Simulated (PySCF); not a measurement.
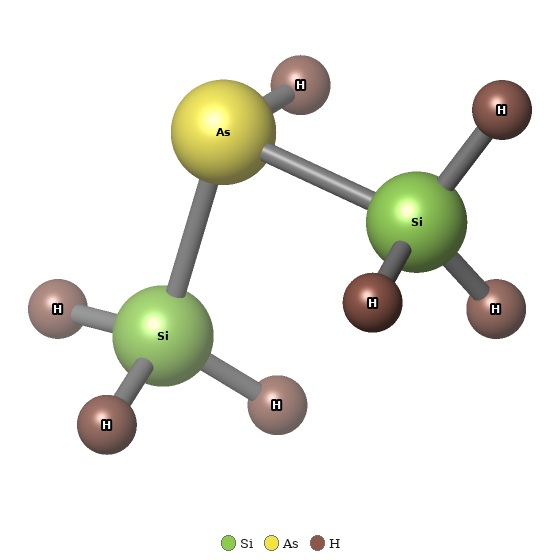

The molecule: Si₂AsH₇, SMILES [SiH3][AsH][SiH3].

Simulated rotational absorption lines between 26 and 40 GHz at 2 K: rigid rotor with the equilibrium constants and dipole of one optimised conformer (PBE0-D3(BJ)/def2-SVP, PySCF 2.14.0), commonest isotopes; no centrifugal distortion, hyperfine structure, internal rotation or nuclear-spin weights; lines within 1 MHz of each other are summed. Lines of different type are drawn apart.

> What are the rotational constants, and what kind of rotor is it?

Rotational constants A, B, C = 4.800, 2.460, 1.718 GHz; Ray's κ = −0.52, an asymmetric top on the prolate side.

> Which dipole components drive the lines?

|μa|, |μb|, |μc| = 0.00, 0.35, 0.41 D; c-type lines carry 62 % of the intensity in this range.

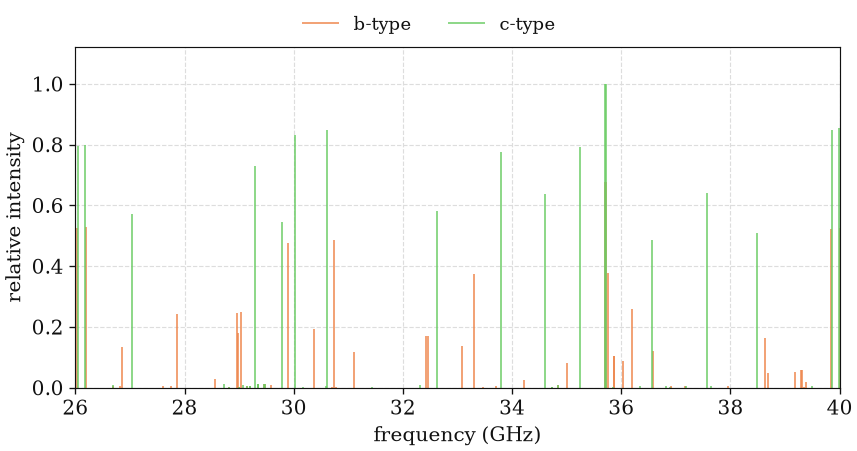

Known limits of this run: coarse grid, loose stop and no frequency check, small forces are noise and the end may be a saddle.

The PBE0-D3(BJ)/def2-SVP geometry optimisation behind this (10 atoms in its input) took 19 s (wall time) on one thread of Arm Neoverse V1, with a peak memory of 0.42 GiB. The host was shared with other jobs.
